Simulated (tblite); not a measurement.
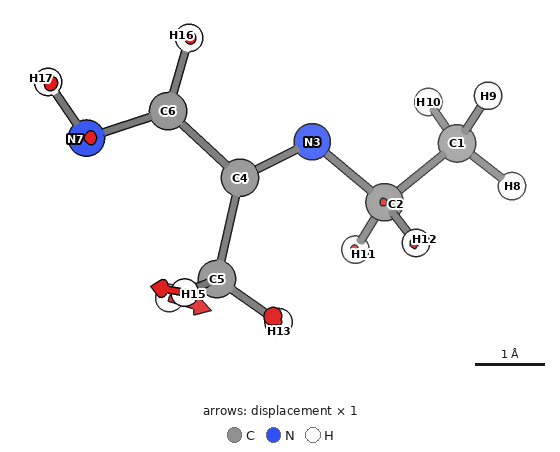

A relaxation of C5H10N2. The starting structure is drawn; red arrows show the displacements, at their true length. The two geometries are superimposed by the best rigid fit.

A ball-and-stick model, seen at a tilt.

The calculation used GFN2-xTB geometry optimisation, gas phase in tblite 0.8.0. 

**Atoms of which element are displaced furthest, and by how much?**

Hydrogen: up to 0.69 Å, against 0.26 Å for nitrogen.

**Describe the change and its energy.**

The atom that moves furthest after the best rigid fit is an H atom (0.69 Å). Largest moves by element: H 0.69 Å, N 0.26 Å, C 0.09 Å. Some distances before and after: C–N 1.295 → 1.260 Å, C–N 1.466 → 1.432 Å, C–C 1.500 → 1.468 Å, C–C 1.507 → 1.523 Å. Among the angles between lasting bonds that change: C–N–H 109.5° → 115.5°, N–C–H 122.4° → 125.8°, C–N–C 119.2° → 121.6°. Among other motions, groups turn about C–C by about 40°. Over 99 geometry steps the energy falls by 4.54 kcal/mol. Cost: 0.62 s on 1 thread of Intel(R) Xeon(R) Processor @ 2.70GHz (shared host).
